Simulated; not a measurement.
# Work function of Cd(0001) under C

PBE in the unnamed code; the work function is that of the covered face.

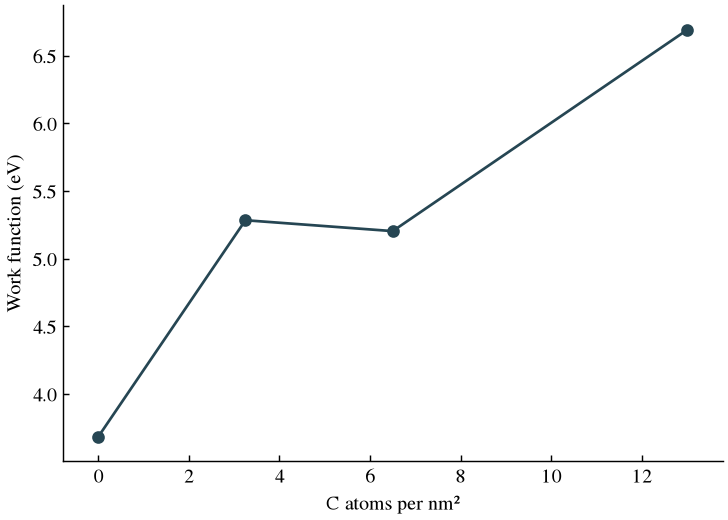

The clean face has 3.68 eV. With C the work function rises to 6.69 eV at 13.0 per nm², the densest layer that was run. C was placed in fcc hollows in every run. Whether layers this dense form on the real surface, or with other sites, isn't tested.

Values given without a source come from calculations.

Wall times in the study that this comes from, which may hold more runs than are used here (unnamed code, PBE, cutoff 420 eV), all on 4 threads of Arm Neoverse V1, shared host:

| run | formula | atoms | k-mesh | wall time |
| --- | --- | --- | --- | --- |
| relaxation of atoms | Cd | 4 | 12×12×1 | 8.9 s |
| relaxation of atoms and DOS | Cd16C | 17 | 6×6×1 | 4.4 min |
| relaxation of atoms and DOS | Cd8C | 18 | 6×6×1 | 13 min |
| relaxation of atoms | Cd4C | 5 | 12×12×1 | 22 s |
